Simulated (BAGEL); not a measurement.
# CH5ClGa− (SMILES [CH3][GaH2-][Cl]) at 4 levels

Wanted: a comparison of 4 runs (HF/6-31G*, B3LYP/6-31G*, PBE0/6-31G*, RI-MP2/6-31G*) of CH5ClGa−. 

The results are computed with BAGEL 1.2.2.

2 further runs of the same task are left out: 1 that didn't finish, 1 set aside as unsound or not needed.

## (1) The structure to begin with

CH5ClGa− has 8 atoms, charge -1, and is taken as a singlet. As SMILES, `[CH3][GaH2-][Cl]`. The shape comes from GFN2-xTB, which is rough for such elements, and wasn't checked as a minimum.

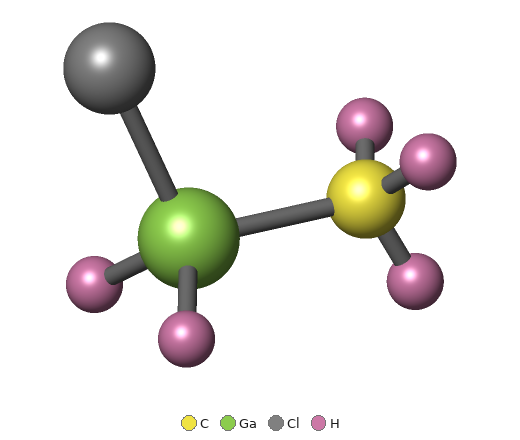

The structure, seen from a chosen angle (carbon yellow, gallium green, chlorine grey, hydrogen pink).

## (2) The energy at HF/6-31G(d) (density fitting with qzvpp-jkfit, spherical functions) (run 1)

The input, hf.json:

```json
{ "bagel" : [

{
  "title" : "molecule",
  "basis" : "6-31gs.json",
  "df_basis" : "qzvpp-jkfit",
  "angstrom" : true,
  "geometry" : [
    { "atom" : "C", "xyz" : [      -0.637960,       0.871650,      -0.225700 ] },
    { "atom" : "Ga", "xyz" : [       0.489700,      -0.796190,       0.045540 ] },
    { "atom" : "Cl", "xyz" : [       1.480190,      -0.644310,       1.934430 ] },
    { "atom" : "H", "xyz" : [      -0.034200,       1.789090,      -0.191470 ] },
    { "atom" : "H", "xyz" : [      -1.400830,       0.983110,       0.557500 ] },
    { "atom" : "H", "xyz" : [      -1.175300,       0.892880,      -1.182260 ] },
    { "atom" : "H", "xyz" : [       1.621290,      -0.972240,      -1.025270 ] },
    { "atom" : "H", "xyz" : [      -0.342890,      -2.123990,       0.087220 ] }
  ]
},

{ "title" : "hf", "charge" : -1 },

{ "title" : "print", "file" : "orbitals.molden", "orbitals" : true }

]}
```

The basis set 6-31G* is read from a file made from the Basis Set Exchange's data (not shown).

Run with:

```sh
$ BAGEL_NUM_THREADS=1 BAGEL hf.json > hf.out
```

Log:

```text
* using 1 threads per process

  ===============================================================
  ===============================================================

  *** Geometry ***

  { "atom" : "C", "xyz" : [     -1.205570,      1.647180,     -0.426511 ] },
  { "atom" : "Ga", "xyz" : [      0.925399,     -1.504581,      0.086058 ] },
  { "atom" : "Cl", "xyz" : [      2.797154,     -1.217569,      3.655543 ] },
[... 4 lines of this table left out ...]
  { "atom" : "H", "xyz" : [     -0.647968,     -4.013759,      0.164822 ] },

  Number of auxiliary basis functions:      559

  Since a DF basis is specified, we compute 2- and 3-index integrals:
    o Being stored without compression. Storage requirement is 0.024 GB

  Number of basis functions:       74
  Number of electrons      :       59

    * METHOD: MOLECULE                             0.33

  *** RHF ***

  === Nuclear Repulsion ===
   260.1902315708

      * DIIS with orbital gradients will be used.

  === RHF iteration (6-31gs.json) ===
      0      -2423.19311230          0.01286261           0.10
      1      -2423.27397638          0.00579197           0.09
      2      -2423.28928070          0.00129579           0.09
[... 9 lines of this table left out ...]
     12      -2423.29019959          0.00000000           0.09
    * SCF iteration converged.

    * Permanent dipole moment:
           (    0.352938,    -0.451823,     0.142316) a.u.

    * METHOD: HF                                   1.56

    * METHOD: PRINT                                0.01

  ===============================================================
```

Run time: 2.2 s. Hardware: 1 thread of Intel Xeon Platinum 8488C (Sapphire Rapids), shared host; peak memory 0.13 GiB.

## (3) The energy at B3LYP/6-31G(d) (density fitting with qzvpp-jkfit, spherical functions) (run 2)

The input, calc.json:

```json
{ "bagel": [

{
  "title": "molecule",
  "basis": "6-31gs.json",
  "df_basis": "qzvpp-jkfit",
  "angstrom": "true",
  "geometry": [
    { "atom": "C", "xyz": [      -0.637960,       0.871650,      -0.225700 ] },
    { "atom": "Ga", "xyz": [       0.489700,      -0.796190,       0.045540 ] },
    { "atom": "Cl", "xyz": [       1.480190,      -0.644310,       1.934430 ] },
    { "atom": "H", "xyz": [      -0.034200,       1.789090,      -0.191470 ] },
    { "atom": "H", "xyz": [      -1.400830,       0.983110,       0.557500 ] },
    { "atom": "H", "xyz": [      -1.175300,       0.892880,      -1.182260 ] },
    { "atom": "H", "xyz": [       1.621290,      -0.972240,      -1.025270 ] },
    { "atom": "H", "xyz": [      -0.342890,      -2.123990,       0.087220 ] }
  ]
},

{
  "title": "ks",
  "xc_func": "b3lyp",
  "charge": -1
},

{
  "title": "print",
  "file": "orbitals.molden",
  "orbitals": "true"
}

]}
```

The basis set 6-31G* is read from a file made from the Basis Set Exchange's data (not shown).

Run with:

```sh
$ BAGEL_NUM_THREADS=1 BAGEL calc.json > calc.out
```

Log:

```text
* using 1 threads per process

  ===============================================================
  ===============================================================

  *** Geometry ***

  { "atom" : "C", "xyz" : [     -1.205570,      1.647180,     -0.426511 ] },
  { "atom" : "Ga", "xyz" : [      0.925399,     -1.504581,      0.086058 ] },
  { "atom" : "Cl", "xyz" : [      2.797154,     -1.217569,      3.655543 ] },
[... 4 lines of this table left out ...]
  { "atom" : "H", "xyz" : [     -0.647968,     -4.013759,      0.164822 ] },

  Number of auxiliary basis functions:      559

  Since a DF basis is specified, we compute 2- and 3-index integrals:
    o Being stored without compression. Storage requirement is 0.024 GB

  Number of basis functions:       74
  Number of electrons      :       59

    * METHOD: MOLECULE                             0.33

  *** Kohn-Sham DFT ***

    * Removing 13763 points whose weight is below 1.00e-10
    * Grid points: 105485

  === Nuclear Repulsion ===
   260.1902315708

       - DIIS with orbital gradients will be used.

  === KS iteration (b3lyp / 6-31gs.json) ===
      0      -2350.04628092          0.11915528           0.45
      1      -2151.47087637          0.20748295           0.65
      2      -2308.57738184          0.13869054           0.42
[... 19 lines of this table left out ...]
     22      -2426.02390829          0.00000000           0.43
    * SCF iteration converged.

    * Permanent dipole moment:
           (    0.348686,    -0.481678,     0.106379) a.u.

    * METHOD: KS                                  10.59

    * METHOD: PRINT                                0.01

  ===============================================================
```

Run time: 11 s. Hardware: 1 thread of Intel Xeon Platinum 8488C (Sapphire Rapids), shared host; peak memory 0.43 GiB.

Run 3 isn't shown in full; the table further down has it.

## (4) The energy at RI-MP2/6-31G(d) (density fitting with qzvpp-jkfit, spherical functions) (run 4)

The input, input.json:

```json
{ "bagel": [

{
  "title": "molecule",
  "basis": "6-31gs.json",
  "df_basis": "qzvpp-jkfit",
  "angstrom": true,
  "geometry": [
    { "atom": "C", "xyz": [   -0.637960,    0.871650,   -0.225700 ] },
    { "atom": "Ga", "xyz": [    0.489700,   -0.796190,    0.045540 ] },
    { "atom": "Cl", "xyz": [    1.480190,   -0.644310,    1.934430 ] },
    { "atom": "H", "xyz": [   -0.034200,    1.789090,   -0.191470 ] },
    { "atom": "H", "xyz": [   -1.400830,    0.983110,    0.557500 ] },
    { "atom": "H", "xyz": [   -1.175300,    0.892880,   -1.182260 ] },
    { "atom": "H", "xyz": [    1.621290,   -0.972240,   -1.025270 ] },
    { "atom": "H", "xyz": [   -0.342890,   -2.123990,    0.087220 ] }
  ]
},
{
  "title": "hf",
  "charge": -1
},
{
  "title": "mp2",
  "charge": -1,
  "ncore": 15
}

]}
```

The basis set 6-31G* is read from a file made from the Basis Set Exchange's data (not shown).

Run with:

```sh
$ BAGEL_NUM_THREADS=1 BAGEL input.json > input.out
```

Log:

```text
* using 1 threads per process

  ===============================================================
  ===============================================================

  *** Geometry ***

  { "atom" : "C", "xyz" : [     -1.205570,      1.647180,     -0.426511 ] },
  { "atom" : "Ga", "xyz" : [      0.925399,     -1.504581,      0.086058 ] },
  { "atom" : "Cl", "xyz" : [      2.797154,     -1.217569,      3.655543 ] },
[... 4 lines of this table left out ...]
  { "atom" : "H", "xyz" : [     -0.647968,     -4.013759,      0.164822 ] },

[... 23 lines left out ...]
    * SCF iteration converged.
[... 1 line left out ...]
    * Permanent dipole moment:
[... 2 lines left out ...]
    * METHOD: HF                                   1.50

  *** RHF ***

  === Nuclear Repulsion ===
   260.1902315708

      * DIIS with orbital gradients will be used.

  === RHF iteration (6-31gs.json) ===
      0      -2423.29019959          0.00000000           0.10
    * SCF iteration converged.

    * Permanent dipole moment:
           (    0.352938,    -0.451824,     0.142316) a.u.

  === DF-MP2 calculation ===

    * freezing 15 orbitals
    * 3-index integral transformation done
    * assembly done

      MP2 correlation energy:   -0.5109371318      0.04

      MP2 total energy:       -2423.8011367183

    * METHOD: MP2                                  0.25

  ===============================================================
```

Run time: 2.4 s. Hardware: 1 thread of Intel Xeon Platinum 8488C (Sapphire Rapids), shared host; peak memory 0.13 GiB.

## (5) Overview of the runs

```csv
run,level,frozen core orbitals,energy (Eh),HOMO energy (eV),LUMO energy (eV),HOMO–LUMO gap (eV),wall time
1,"HF/6-31G* (density fitting with qzvpp-jkfit, spherical functions)",–,-2423.290200,-5.10,7.79,12.90,2.2 s
2,"B3LYP/6-31G* (density fitting with qzvpp-jkfit, spherical functions)",–,-2426.023908,-1.76,5.44,7.20,11 s
3,"PBE0/6-31G* (density fitting with qzvpp-jkfit, spherical functions)",–,-2425.498112,-2.00,5.66,7.65,11 s
4,"RI-MP2/6-31G* (density fitting with qzvpp-jkfit, spherical functions)",15,-2423.801137,–,–,–,2.4 s
```

## (6) Outcome

```
                                           quantity           value
                                run 4: total energy  -2423.80114 Eh
run 4: correlation energy (15 core orbitals frozen)      -510.9 mEh
```

**Reading.** Over runs 1, 2, 3 the HOMO–LUMO gap runs from 7.20 eV (B3LYP/6-31G*) to 12.90 eV (HF/6-31G*). Exact exchange widens orbital gaps. The empty levels of an anion lie above zero and hang on the basis. Totals of different functionals can't be ranked against each other. All runs together took 27 s, the longest 11 s.
